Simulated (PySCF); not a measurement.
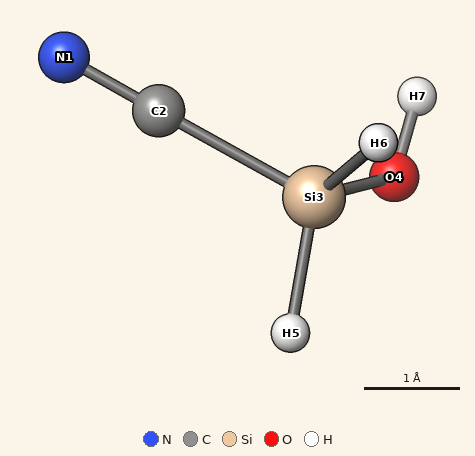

Figure 1. The structure as given in the input (ball-and-stick view, seen at a tilt; atoms are numbered from 1 in the order of the input).

# Run report: CH3NOSi, NMR shielding calculation

CH3NOSi, computed with GIAO wB97X/def2-TZVP NMR shielding, non-relativistic, gas phase (PySCF 2.14.0).

The geometry comes from this level: GFN2-xTB. It belongs to a series of runs on one base structure; here: wB97X/def2-TZVP; aux def2-universal-jkfit. Figures and captions count atoms from 1; the log counts them from 0 in places.

### What the program printed
```
final grid: 61456 points
cycle   1  E = -459.3141082080  dE =  3.437e-01  |g| = 7.846e-01  |ddm| = 2.108e+00
cycle   2  E = -459.2613741338  dE =  5.273e-02  |g| = 9.949e-01  |ddm| = 8.057e-01
cycle   3  E = -459.4379982770  dE = -1.766e-01  |g| = 9.033e-02  |ddm| = 4.551e-01
cycle   4  E = -459.4390682739  dE = -1.070e-03  |g| = 6.226e-02  |ddm| = 7.085e-02
cycle   5  E = -459.4398108165  dE = -7.425e-04  |g| = 9.300e-03  |ddm| = 3.418e-02
cycle   6  E = -459.4398319939  dE = -2.118e-05  |g| = 1.749e-03  |ddm| = 8.519e-03
cycle   7  E = -459.4398330105  dE = -1.017e-06  |g| = 4.053e-04  |ddm| = 2.485e-03
cycle   8  E = -459.4398330935  dE = -8.303e-08  |g| = 1.006e-04  |ddm| = 8.270e-04
cycle   9  E = -459.4398330999  dE = -6.330e-09  |g| = 2.575e-05  |ddm| = 1.973e-04
cycle  10  E = -459.4398331005  dE = -6.180e-10  |g| = 8.575e-06  |ddm| = 5.022e-05
converged SCF energy = -459.4398331005

GIAO shielding tensors (ppm)
atom      isotropic    diamagn.    paramagn.     s11        s22        s33       span
  0 N      -74.998     324.692    -399.690   -267.278   -255.027    297.312    564.590
  1 C       65.205     267.155    -201.950    -48.683    -44.357    288.654    337.337
  2 Si     388.064     874.442    -486.379    323.435    387.759    452.997    129.562
  3 O      315.285     384.264     -68.979    294.860    312.055    338.942     44.082
  4 H       26.967      28.675      -1.708     23.949     25.463     31.489      7.539
  5 H       26.739      28.890      -2.151     23.674     25.319     31.224      7.550
  6 H       30.822      29.322       1.500     23.471     25.653     43.342     19.871
```

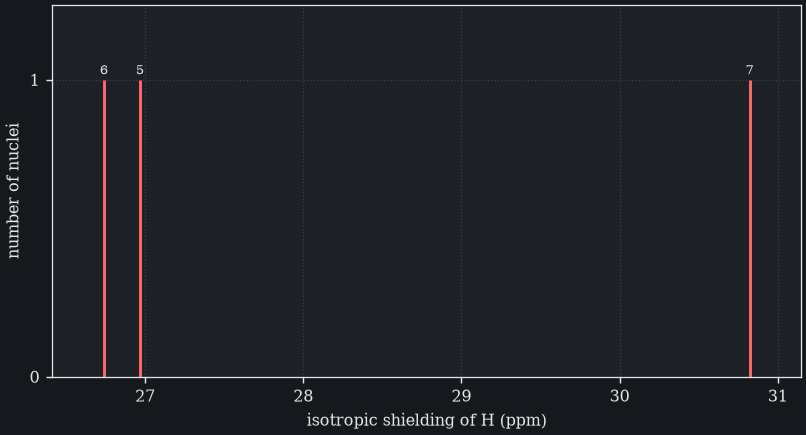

Figure 2. Isotropic shieldings of the hydrogen nuclei in this fixed geometry, labelled by atom number; shielding grows to the right, so chemical shift grows to the left. The least shielded is H6 (26.7 ppm), the most shielded H7 (30.8 ppm).

The run was set up as follows.

### The input
```
{"job": {"kind": "nmr", "xc": "wB97X", "basis": "def2-TZVP", "pop": false, "scf": {"aux": "def2-universal-jkfit"}}, "charge": 0, "multiplicity": 1}
N      2.514671    -0.590737     0.257518
C      1.453598    -0.180397     0.124198
Si    -0.283269     0.495605    -0.076815
O     -1.317215    -0.708013    -0.398103
H     -0.342386     1.307862    -1.279152
H     -0.580332     1.156989     1.193383
H     -1.441735    -1.476405     0.151893
```

The first line tells a small driver script what to run in PySCF; the rest is the geometry in Å.

Launched with:
```bash
OMP_NUM_THREADS=1 python <driver script> task.json out
```

### Results in brief

| quantity | value |
| --- | --- |
| outcome | converged |
| total energy | −459.439833 hartree |
| HOMO | −12.09 eV |
| LUMO | 1.02 eV |
| dipole moment | 3.20 D |
| isotropic shielding, N | −75.0 ppm |
| isotropic shielding, C | 65.2 ppm |
| isotropic shielding, Si | 388.1 ppm |
| isotropic shielding, O | 315.3 ppm |
| isotropic shielding, H | 26.7 to 30.8 ppm |
| hardware | 1 CPU thread, shared host |
| wall time | 13 s |
| peak memory | 0.58 GiB |

### Remarks

Settings noted for this run: wB97X/def2-TZVP; aux def2-universal-jkfit.

Hardware: one thread of Arm Neoverse N1. The machine was shared with other jobs.
